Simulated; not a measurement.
# Relaxation of ScGe4, part 2 of 2

The start is ScGe4, a known structure type filled with other elements, at an estimated volume. Where does it settle when we relax cell and atoms, and what is it like there?

DFT, r2SCAN, no spin polarisation, plane waves, PAW. Relaxing cell and atoms. The steps go on from the part before.

### Step 3. More of the same log

The log, continued:

```text
relax step  10: F+E_penalty+E_count = -38705.90016512 eV  Δ(F+E_penalty+E_count) = -3.995e-4 eV  max|allowed force component| = 5.279e-2 eV/Å  Δτ_max = 0.0092 Å  P = -0.216 GPa  Ω = 189.207 Å³  energy of the carried Pulay correction = +1.795e-5 eV  (7 SCF iters, dr2 threshold 2.90e-7 eV, accepted)
relax step  11: F+E_penalty+E_count = -38705.90323218 eV  Δ(F+E_penalty+E_count) = -3.067e-3 eV  max|allowed force component| = 1.687e-2 eV/Å  Δτ_max = 0.0245 Å  P = -0.025 GPa  Ω = 188.593 Å³  energy of the carried Pulay correction = +2.721e-4 eV  (7 SCF iters, dr2 threshold 6.13e-7 eV, accepted)
relax step  12: F+E_penalty+E_count = -38705.90638856 eV  Δ(F+E_penalty+E_count) = -3.156e-3 eV  max|allowed force component| = 1.672e-2 eV/Å  Δτ_max = 0.0000 Å  P = -0.036 GPa  Ω = 188.593 Å³  stress off target by 6.88e-2 GPa  SCF on the basis re-selected at this cell (its energy is not comparable with the rows above)  (8 SCF iters)
relax step  13: F+E_penalty+E_count = -38705.90662852 eV  Δ(F+E_penalty+E_count) = -2.400e-4 eV  max|allowed force component| = 2.416e-3 eV/Å  Δτ_max = 0.0048 Å  P = +0.000 GPa  Ω = 188.502 Å³  energy of the carried Pulay correction = +3.841e-5 eV  (8 SCF iters, dr2 threshold 1.18e-8 eV, accepted)
iter 1 solved again at ethr=3.40e-9 eV; its pass at ethr=3.10e-3 eV (dr2=4.55e-6 eV) is discarded
SCF iter   1: F=-38705.906592 eV  HF=-38705.906592 eV  |F-HF|=1.24e-9  |Δ(HF+E_count)|=         —  Δρ=1.35e-6  dr2=1.79e-9  dr2_τ=1.39e-9  ethr=3.40e-9  ⟨swp⟩=3.2  Hψ=14942  notcnv=0
preconditioner: auto → Kerker (q_TF=auto, 2.577 Å⁻¹)  [metal: Δε(μ)=0.026 eV  Ē_g=22.079 eV  σ=0.103 eV  W_gap=0.14  n_scr=54 (ndim 8)  ℏωp=30.8 eV  f_vac=0.000  D(μ)=2.99/eV (n_scr^D=14)]
SCF iter   2: F=-38705.906592 eV  HF=-38705.906592 eV  |F-HF|=3.64e-10  |Δ(HF+E_count)|=  2.18e-11  Δρ=8.12e-7  dr2=7.73e-10  dr2_τ=7.57e-11  ethr=1.34e-12  ⟨swp⟩=2.8  Hψ=4090  notcnv=0
SCF iter   3: F=-38705.906592 eV  HF=-38705.906592 eV  |F-HF|=0.00e0  |Δ(HF+E_count)|=  5.17e-10  Δρ=1.58e-7  dr2=5.63e-11  dr2_τ=7.90e-12  ethr=1.00e-12  ⟨swp⟩=4.7  Hψ=10626  notcnv=0
SCF 14 converged in 3 iterations: F = -38705.906592 eV  dr2 = 5.63e-11
relax step  14: F+E_penalty+E_count = -38705.90659209 eV  Δ(F+E_penalty+E_count) = +3.643e-5 eV  max|allowed force component| = 2.416e-3 eV/Å  Δτ_max = 0.0000 Å  P = +0.000 GPa  Ω = 188.502 Å³  stress off target by 7.22e-3 GPa  SCF on the basis re-selected at this cell (its energy is not comparable with the rows above)  (3 SCF iters)
basis re-selected at this cell: Δ(F+E_penalty+E_count) = +3.643e-5 eV, ΔP = -0.000 GPa vs the last step (what re-selecting the basis moved, of the pressure what is left beyond the Pulay correction that the steps carried, after the strain that the cell walked since its last selection, with what the two solves' SCF thresholds leave and, on support functions, any second-order correction that the steps lacked; it is no measure of the basis error at this ecutwfc). This SCF's stress stands 7.22e-3 GPa from its target on what of the cell is left free (relax.cell.stress_tol is 5.00e-2 GPa) and its largest allowed force component is 2.42e-3 eV/Å (relax.f_tol is 3.00e-2 eV/Å): within both
SCF converged after 3 iterations
Free energy (F): -38705.906592 eV
Harris-Foulkes:  -38705.906592 eV  (|F-HF|=0.00e0)
Internal energy: -38705.890568 eV  (E = F + TS)
E sigma→0 (E₀):  -38705.898580 eV
Entropy (-TS):   -0.016024 eV (-1.602 meV/atom)
Fermi energy:    11.288127 eV
--- Per-component energies (eV) ---
  E_band       = -1251.188432
  E_kinetic    = 1412.238482
  E_local      = -19042.922498  (includes V_loc(G=0)·N_el)
  E_nonlocal   = 3509.083232
  E_hartree    = 8237.540620
  E_xc         = -758.135382
  E_vxc        = -834.590649  (∫ρ·V_xc dr)
  E_paw        = -18185.969847  (= ΣΔE_a)
  E_vpaw       = -2820.338396  (= ΣTr[D̂ρ^β])
  E_aug_tail   = 0.000126  (compensation charges beyond the density's cutoff)
  E_vtau       = 50.259860  (kinetic-family band-sum trace: ∫τ·v_τ [+ j·A + Jᵃ·Aᵃ] dr)
  E_ewald      = -13868.562192
  E_core_change = -9.163110  (= ΣΔE_core)
  E_smearing   = -0.016024  (= −TS)
  E_closure    = 0.000000  (closes the sum)
  Σ components = -38705.906592   (vs F -38705.906592, Δ=0.00e0)
--- Forces (eV/Å), atoms counted from 1 ---
  atom   1  Ge     0.00000000    -0.00241611     0.00156375
  atom   2  Ge     0.00000000     0.00241611     0.00156375
  atom   3  Ge     0.00000000     0.00241611    -0.00156375
  atom   4  Ge     0.00000000    -0.00241611    -0.00156375
  atom   5  Ge     0.00000000    -0.00020685     0.00000000
  atom   6  Ge     0.00000000     0.00020685     0.00000000
  atom   7  Ge     0.00000000     0.00000000    -0.00000000
  atom   8  Ge    -0.00000000     0.00000000     0.00000000
  atom   9  Sc     0.00000000     0.00205852     0.00000000
  atom  10  Sc     0.00000000    -0.00205852     0.00000000
  max |Σ_I F_I| component: 8.67e-19 eV/Å
--- Stress (GPa, compression-positive) ---
       -0.005333       0.000000       0.000000
        0.000000      -0.001609       0.000000
        0.000000       0.000000       0.007221
  P = ⅓ Tr σ = 0.0001 GPa (0.001 kbar)
--- Band table (eV; the first three rows and the last of 27) ---
  k-point 0: bands = ["-40.7175", "-40.7174", "-18.4186", "-18.4155", "-18.3419", "-18.3404", "-18.3331", "-18.3330", "-14.0582", "-14.0199", "-13.9971", "-13.9936", "-13.9880", "-13.9585", "-13.9425", "-13.9233", "-13.9108", "-13.8983", "-13.8797", "-13.8516", "-13.8409", "-13.8392", "-13.8170", "-13.8134", "-13.8100", "-13.8082", "-13.7979", "-13.7955", "-13.7915", "-13.7753", "-13.7617", "-13.7584", "-13.7313", "-13.7059", "-13.6972", "-13.6547", "-13.6524", "-13.6069", "-13.5899", "-13.5856", "-13.5749", "-13.5715", "-13.5599", "-13.5207", "-13.5198", "-13.5177", "-13.5034", "-13.4383", "-2.0150", "-0.6856", "0.6034", "1.8517", "3.3993", "3.8308", "5.2821", "5.5801", "6.0450", "7.7932", "8.7194", "8.8449", "9.1160", "9.5253", "9.7077", "10.2150", "10.9618", "11.5035", "12.0084", "12.4468", "12.5138", "12.9280", "12.9966", "13.3921", "13.6143", "13.6853", "13.8439", "14.0029", "14.0436", "14.4020", "14.5666", "14.6558", "14.9492"]
  k-point 1: bands = ["-40.7175", "-40.7174", "-18.4180", "-18.4158", "-18.3426", "-18.3416", "-18.3331", "-18.3330", "-14.0520", "-14.0161", "-14.0142", "-13.9920", "-13.9744", "-13.9447", "-13.9396", "-13.9328", "-13.9174", "-13.9008", "-13.8708", "-13.8485", "-13.8408", "-13.8345", "-13.8133", "-13.8114", "-13.8103", "-13.8071", "-13.7950", "-13.7936", "-13.7934", "-13.7836", "-13.7684", "-13.7529", "-13.7303", "-13.7107", "-13.6879", "-13.6610", "-13.6589", "-13.6320", "-13.5808", "-13.5693", "-13.5679", "-13.5647", "-13.5611", "-13.5270", "-13.5234", "-13.5147", "-13.5053", "-13.4571", "-1.7410", "-0.4242", "0.0855", "1.4226", "2.4397", "4.2458", "5.3039", "6.5760", "6.8464", "8.3441", "8.4524", "8.9933", "9.2291", "9.4640", "9.7859", "10.6968", "10.7578", "11.2050", "11.3059", "12.2717", "12.3563", "12.4238", "12.9910", "12.9944", "13.4016", "13.5543", "13.7676", "14.2057", "14.2482", "14.3929", "14.4030", "15.1361", "15.4161"]
  k-point 2: bands = ["-40.7174", "-40.7174", "-18.4168", "-18.4168", "-18.3430", "-18.3430", "-18.3331", "-18.3331", "-14.0362", "-14.0362", "-14.0024", "-14.0024", "-13.9528", "-13.9528", "-13.9323", "-13.9323", "-13.9139", "-13.9139", "-13.8488", "-13.8488", "-13.8403", "-13.8403", "-13.8228", "-13.8228", "-13.7991", "-13.7991", "-13.7969", "-13.7969", "-13.7837", "-13.7837", "-13.7628", "-13.7628", "-13.7225", "-13.7225", "-13.6668", "-13.6668", "-13.6635", "-13.6635", "-13.5685", "-13.5685", "-13.5630", "-13.5630", "-13.5440", "-13.5440", "-13.5099", "-13.5099", "-13.4993", "-13.4993", "-0.9628", "-0.9628", "0.3423", "0.3423", "2.9977", "2.9977", "6.4948", "6.4948", "8.3087", "8.3087", "9.2683", "9.2683", "9.3687", "9.3687", "10.2736", "10.2736", "10.7218", "10.7218", "10.8250", "10.8250", "12.4260", "12.4260", "12.4970", "12.4970", "13.5768", "13.5768", "14.0938", "14.0938", "14.2174", "14.2174", "14.6026", "14.6026", "15.5817"]
  k-point 26: bands = ["-40.7148", "-40.7148", "-18.4118", "-18.4118", "-18.3791", "-18.3791", "-18.3379", "-18.3379", "-14.0130", "-14.0130", "-13.9872", "-13.9872", "-13.9530", "-13.9530", "-13.9385", "-13.9385", "-13.9026", "-13.9026", "-13.8645", "-13.8645", "-13.8403", "-13.8403", "-13.8305", "-13.8305", "-13.8022", "-13.8022", "-13.7929", "-13.7929", "-13.7859", "-13.7859", "-13.7274", "-13.7274", "-13.6904", "-13.6904", "-13.6680", "-13.6680", "-13.6563", "-13.6563", "-13.6214", "-13.6214", "-13.5780", "-13.5780", "-13.5458", "-13.5458", "-13.5438", "-13.5438", "-13.4752", "-13.4752", "0.6676", "0.6676", "1.6145", "1.6145", "2.8177", "2.8177", "3.6467", "3.6467", "6.8409", "6.8409", "7.5465", "7.5465", "7.8704", "7.8704", "10.0178", "10.0178", "10.8226", "10.8226", "11.1719", "11.1719", "12.1380", "12.1380", "13.1965", "13.1965", "13.4977", "13.4977", "13.7958", "13.7958", "14.2319", "14.2319", "14.8800", "14.8800", "15.1378"]
--- Relaxed structure (12 steps of the walk, 10 accepted, 2 SCFs on fresh bases) ---
  F+E_penalty+E_count = -38705.90659209 eV   max|allowed force component| = 2.416e-3 eV/Å   (the final SCF, on the basis selected at the relaxed cell)
  cell:  # Å, volume = 188.5018 Å³
    - [3.7991260184065476, 0.0, 0.0]
    - [1.8995630092032738, -8.619768671335652, 0.0]
    - [0.0, 0.0, -5.756205233880694]
  atoms:
    - { symbol: Ge, position: [0.20334795020388824, 0.5933040995922235, 0.9616830630482345] }
    - { symbol: Ge, position: [0.7966520497961116, 0.4066959004077767, 0.46168306304823453] }
    - { symbol: Ge, position: [0.7966520497961116, 0.4066959004077767, 0.03831693695176547] }
    - { symbol: Ge, position: [0.20334795020388824, 0.5933040995922235, 0.5383169369517654] }
    - { symbol: Ge, position: [0.5806246740322396, 0.8387506519355209, 0.7499999999999999] }
    - { symbol: Ge, position: [0.41937532596776045, 0.1612493480644791, 0.25] }
    - { symbol: Ge, position: [1.599029806589611e-19, -3.1980596131792253e-19, 1.106577700532024e-19] }
    - { symbol: Ge, position: [1.5990298065896112e-19, -3.1980596131792253e-19, 0.5] }
    - { symbol: Sc, position: [0.3750482491372414, 0.24990350172551726, 0.7499999999999999] }
    - { symbol: Sc, position: [0.6249517508627586, 0.7500964982744829, 0.25] }
--- Löwdin populations: 10 sites ---
  site symbol       q [e]
     0     Ge     14.1649
     1     Ge     14.1649
     2     Ge     14.1649
     3     Ge     14.1649
     4     Ge     14.0906
     5     Ge     14.0906
     6     Ge     14.1951
     7     Ge     14.1951
     8     Sc     10.2296
     9     Sc     10.2296
  spilling = 0.002313 (of n_electrons = 134.000000)
--- Bader charges: 10 sites ---
  site symbol  charge [e]  shift [e]
     0     Ge     -0.4279     0.0001
     1     Ge     -0.4279     0.0001
     2     Ge     -0.4280     0.0001
     3     Ge     -0.4279     0.0001
     4     Ge     -0.2606     0.0001
     5     Ge     -0.2606     0.0001
     6     Ge     -0.4252     0.0000
     7     Ge     -0.4251     0.0000
     8     Sc      1.5416     0.0002
     9     Sc      1.5416     0.0002
  estimated error of the sums over rays = 5.3e-4 e
```

Wall time 9.1 min (2 threads of Arm Neoverse V1, shared host); peak memory 1.1 GiB.

Relaxation path:

```csv
step,energy from step 1 (eV/cell),largest force component (eV/Å),pressure (GPa),volume (Å³)
1,0.0000,0.3937,-1.73,189.25
2,-0.0838,0.2405,1.60,181.56
3,-0.1392,0.1999,-0.15,185.35
4,-0.2075,0.1674,-0.71,187.24
5,-0.3771,0.1042,-0.12,187.63
6x,-0.3454,0.4785,1.69,187.37
7x,-0.3437,0.2182,2.51,182.36
8,-0.4104,0.0625,0.32,187.06
9,-0.4360,0.0605,-0.07,188.81
10,-0.4364,0.0528,-0.22,189.21
11,-0.4395,0.0169,-0.03,188.59
12,-0.4426,0.0167,-0.04,188.59
13,-0.4429,0.0024,0.00,188.50
14,-0.4428,0.0024,0.00,188.50
```

Step 1 is the start. Steps 12, 14 repeat the geometry before on a plane-wave basis chosen anew for that cell, so the energy can jump there without any move; the table keeps such jumps. 2 steps were tried and not accepted (marked x).

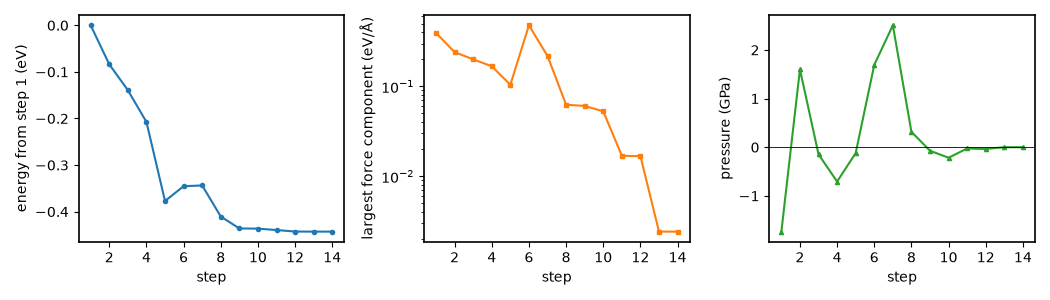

How energy and force, and the pressure, went from step to step.

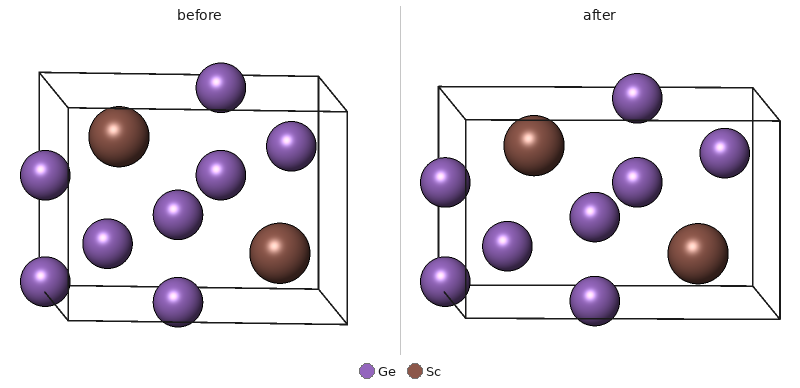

The structure before (left) and after (right), drawn at the same scale. Each atom of the cell is drawn once.

| input's cell | before | after | change |
| --- | --- | --- | --- |
| a (Å) | 4.037 | 3.799 | -5.9 % |
| b (Å) | 7.858 | 8.827 | +12.3 % |
| c (Å) | 6.173 | 5.756 | -6.7 % |
| γ (°) | 75.11 | 77.57 | +2.46° |
| volume (Å³/atom) | 18.93 | 18.85 | -0.4 % |

The largest move, 0.23 Å, apart from the change of the cell, is shared by several atoms, Sc9 among them.

### Step 4. States by energy

States per cell by energy window, from dos.tsv and pdos.tsv (tetrahedra; eV from the Fermi level):

```csv
from,to,total,Ge s,Ge p,Sc d
-4.5,-4.0,1.56,0.17,1.24,0.08
-4.0,-3.5,1.69,0.15,1.37,0.11
-3.5,-3.0,2.67,0.24,2.12,0.23
-3.0,-2.5,2.46,0.19,1.93,0.27
-2.5,-2.0,2.35,0.18,1.78,0.33
-2.0,-1.5,2.43,0.22,1.71,0.43
-1.5,-1.0,2.56,0.31,1.64,0.55
-1.0,-0.5,2.45,0.21,1.58,0.58
-0.5,0.0,2.24,0.23,1.35,0.57
0.0,0.5,1.53,0.16,0.85,0.45
0.5,1.0,2.39,0.27,1.08,0.92
1.0,1.5,1.77,0.16,0.56,0.94
```

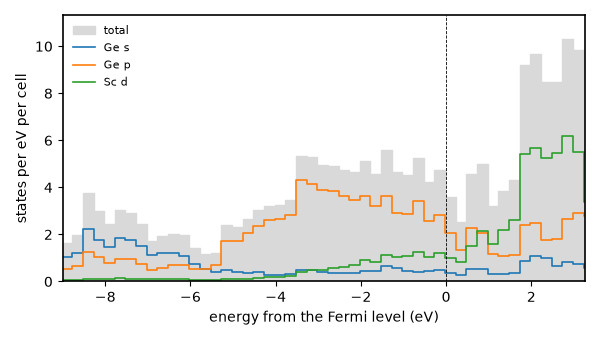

Total and projected density of states, in bins of 0.25 eV.

### Step 5. Atomic charges

Gathered by element (positive charge: electrons given up): Löwdin charges also hold the electrons that the projection spills.

```csv
element,atoms,Bader charge (e),Bader volume (Å³),Löwdin charge (e)
Ge,8,-0.43 to -0.26,20.1 to 21.6,-0.20 to -0.09
Sc,2,+1.54,12.0,+0.77
```

The Löwdin projection spills 0.2 % of the electrons and depends on the orbitals chosen; where it disagrees with Bader's partition, neither is an observable.

### Step 6. Fields in real space

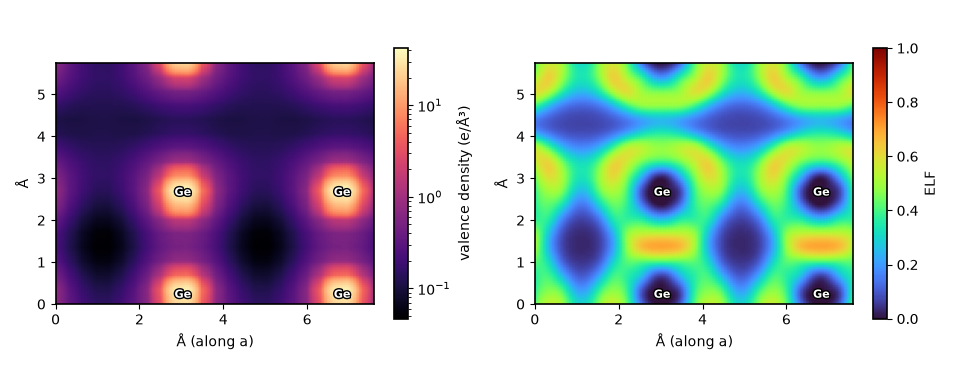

Valence density (left, log scale) and ELF (right) in the plane spanned by a and c at height 0.407 along b (axes of the input's cell); atoms within 0.2 Å are lettered, 2×1 cells. These are the smooth PAW fields, not the true ones near the nuclei.

At the density minimum on some short contacts:

```csv
contact,length (Å),minimum at (fraction),density (e/Å³),ELF
Ge1–Ge4,2.437,0.50,0.503,0.73
Ge1–Sc10,2.862,0.55,0.199,0.20
```

### Step 7. What came out

This closing draws on all 2 parts.

| quantity | value |
| --- | --- |
| moves | 9 |
| energy gained | 44.0 meV/atom |
| largest move | 0.23 Å (Sc) |
| space group (0.01 Å), before / after | Cmcm / Cmcm |
| cell | a = 3.799 Å, b = 8.827 Å, c = 5.756 Å, α = 90.00°, β = 90.00°, γ = 77.57° |
| volume | 18.85 Å³/atom (-0.4 %) |
| pressure at the end | 0.00 GPa |
| character | metal |
| density of states, mean within 0.25 eV of the Fermi level | 4.2 per eV per cell |
| Bader charges | Ge -0.43 to -0.26, Sc +1.54 e |

**Reading.** The volume shrank by 0.4 %, and the largest move of an atom is 0.23 Å apart from the change of the cell; the energy fell by 44.0 meV per atom. The shape changed more than that tells: the edges moved by -6, +12, -7 %. With 8 symmetry operations imposed, the end may be a saddle point towards distortions that break them. It is a metal; within 0.25 eV of the Fermi level the density of states averages 4.2 per eV per cell, mostly Ge p (57 %) and Sc d (28 %). By Bader's partition Sc gives up most (+1.54 e) and Ge takes most (-0.39 e).

Limits of this run: the k mesh is coarse for a cell without a gap.
